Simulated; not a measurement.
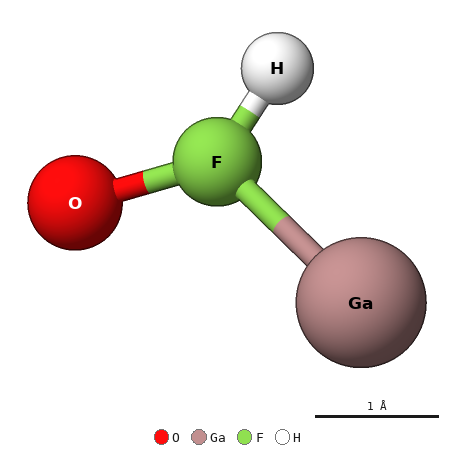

Starting geometry of the run.

The calculation was set up as follows.

```yaml
crystal:
  periodic: [false, false, false]
  atoms:
    - {symbol: O, position_ang: [-1.155186, -0.323783, 0.666890]}
    - {symbol: Ga, position_ang: [1.558386, -0.527233, 0.383807]}
    - {symbol: F, position_ang: [-0.148501, 0.026548, -0.005013]}
    - {symbol: H, position_ang: [-0.008660, 0.552757, -0.734156]}
basis:
  gaussian: {orbitals: def2-SVPD}
total_charge: -1
hamiltonian: {xc: pbe, dispersion: d4}
relax: {f_tol: 0.03, max_steps: 250}
```

It was started with:

```sh
dft run in.yaml --threads 2 --pin off --events-out ev --progress --plain --max-ram 4352MiB
```

Result (its end):

```
849 factors; their error is unknown
mean field -57137.70202411 eV, -2099.7718200606 hartree, gradient 7.3e-6 eV, S^2 0.000000; 1 other end points of the search recorded, 0 dependent functions left out
the calculation of the forces begins
reference -57137.70206563 eV, -2099.7718215865 hartree; 25, 25 occupied and 67, 67 virtual orbitals, 849 factors
Total energy: -57137.75907489 eV, -2099.7739166381 hartree
Atom 0 at    -0.082936    -1.635839     2.194800 Å, force    -0.000050    -0.001069     0.001437 eV/Å
Atom 1 at     0.010469    -0.607082     0.806104 Å, force    -0.002512    -0.015204     0.020740 eV/Å
Atom 2 at     0.188119     1.281105    -1.743986 Å, force    -0.000370     0.019139    -0.025421 eV/Å
Atom 3 at     0.130388     0.690105    -0.945391 Å, force     0.002931    -0.002867     0.003244 eV/Å
Dipole moment:     0.025827     0.292248    -0.394355 e Å
```

The calculation behind this (4 atoms in its input) took 32 s of wall time on 2 threads of Arm Neoverse V1. The host was shared with other jobs. The program was a development build.
